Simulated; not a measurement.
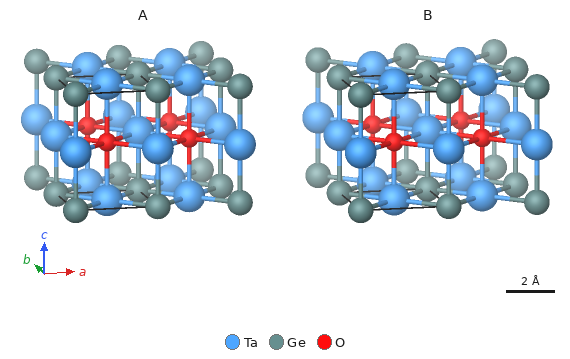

Two geometries of crystalline Ta2GeO (a generated structure, set up in Cmmm) (coarse preliminary run), drawn at one scale. One is the start of a relaxation, the other its converged end. A ball-and-stick model of the cell of the calculation, repeated 2 × 2 × 1 with one cell outlined, seen slightly off an axis.

Level of theory: DFT PBE, scalar-relativistic, plane waves, PAW. Settings: plane-wave cutoff 420 eV; k-point mesh 4 × 4 × 4; occupations gaussian; smearing width 0.1 eV; no spin polarisation; cell and atoms relaxed; force threshold 0.04 eV/Å; at most 70 steps.

### Which one is relaxed?

Structure A is the relaxed one. No atom moves by more than 0.005 Å relative to the cell. The volume changes by −12.2 %, with a = b 3.768 → 3.519 Å (−6.6 %), c 4.906 → 4.942 Å (+0.7 %), γ 90.6° → 90.0°. Some distances before and after: O–Ta 2.678 → 2.488 Å, Ge–Ta 2.678 → 2.488 Å, Ge–Ta 2.651 → 2.488 Å, O–Ta 2.651 → 2.488 Å. The space group (tolerance 0.01 Å) goes from Cmmm (No. 65) to P4/mmm (No. 123). After 3 accepted moves (4 points after the start) the energy has fallen by 0.595 eV per cell of the calculation. All forces vanish by symmetry, so only the cell relaxes. Pressure: −14.39 GPa at the start and 0.11 GPa at the end. The SCF was repeated once at an unchanged geometry on a basis and grid sized afresh for the cell, which shifted the energy by 5.6 meV per cell of the calculation at most.

Limits of the set-up: the k-point mesh may be coarse for a cell with partly filled bands.

Timing: the PBE cell relaxation behind this (4 atoms in its input) took 9.7 s of wall time on one thread of Intel Xeon Platinum 8488C (Sapphire Rapids), with a peak memory of 0.46 GiB. The command was `dft run input.yaml --threads 1 --pin off --max-ram 2560MiB --backend cpu --events-out ev --progress --plain --runs-dir out`. The host was shared, so the time is rough. The program was a development build.
